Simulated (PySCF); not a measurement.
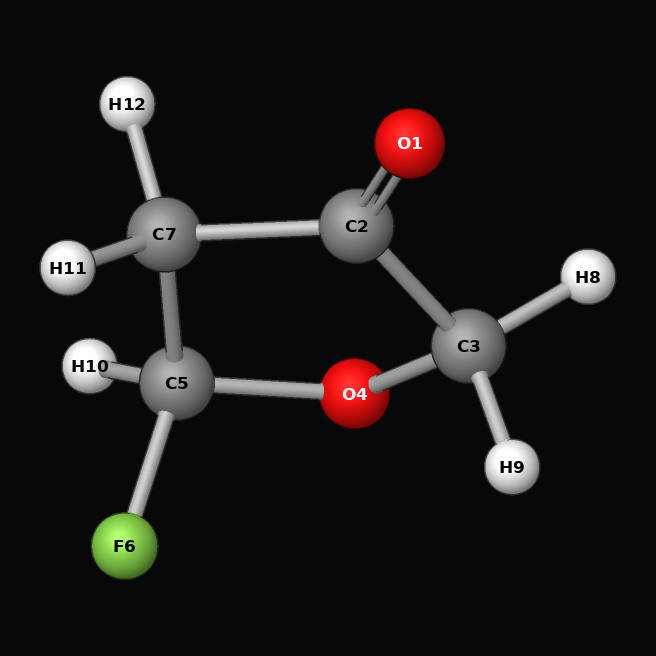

The questions are on isotropic NMR shieldings of the O atoms. The geometry was computed by an optimisation with GFN2-xTB. No frequency run is at hand to confirm it as a minimum. Method: GIAO PBE0/pcSseg-1 NMR shielding, non-relativistic, gas phase (PySCF 2.14.0).

Give the isotropic NMR shieldings of the O atoms atom by atom.

| atom | σ (ppm) |
| --- | --- |
| O1 | −320.8 |
| O4 | 237.4 |

Run time: the PBE0/pcSseg-1 NMR shielding run behind this (12 atoms in its input) took 12 s (wall time) on one thread of Arm Neoverse V2, with a peak memory of 0.7 GiB. The host was shared, so the time is rough.
